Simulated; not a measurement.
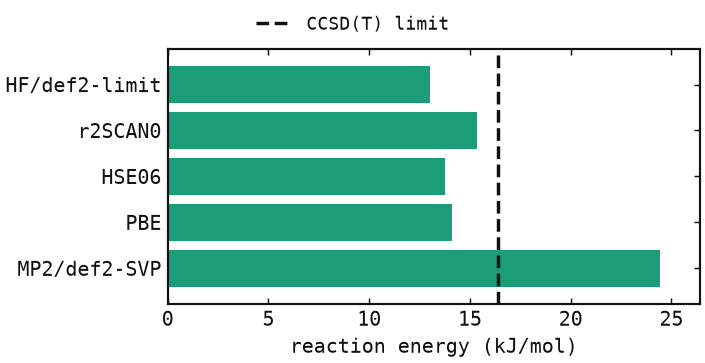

Electronic reaction energy of CH₄AlBrO₂ (C[O][Al]([OH])[Br]) + SiH₃F (F[SiH3]) → CH₄AlBrO (C[O][AlH][Br]) + SiH₃OF (O[SiH2]F) (SMILES in brackets) at several levels (functionals in def2-TZVPP unless a basis is named), isolated molecules at PBE0-D4 triple-zeta geometries, minima by their frequencies, no zero-point or thermal terms. The line is frozen-core CCSD(T) at the basis limit (MP2 extrapolated from triple and quadruple zeta, plus CCSD(T) less MP2 in a smaller set). The distance of MP2/def2-SVP to the limit includes basis error.

Which level comes closest to the line (CCSD(T) limit), and which misses most?

Answer. Closest r2SCAN0 (15.3 kJ/mol), against 16.4 kJ/mol; farthest MP2/def2-SVP (24.4 kJ/mol).

Give the values.

Answer.
| level | kJ/mol | less CCSD(T) limit |
| --- | --- | --- |
| HF/def2-limit | 13.0 | −3.4 |
| r2SCAN0 | 15.3 | −1.0 |
| HSE06 | 13.8 | −2.6 |
| PBE | 14.1 | −2.3 |
| MP2/def2-SVP | 24.4 | 8.1 |
| CCSD(T) limit | 16.4 | 0.0 |

Caveats: no scalar relativity up to krypton; outer-core shells are correlated without core-valence functions, which makes the correlated values less sure; one conformer of each flexible molecule.
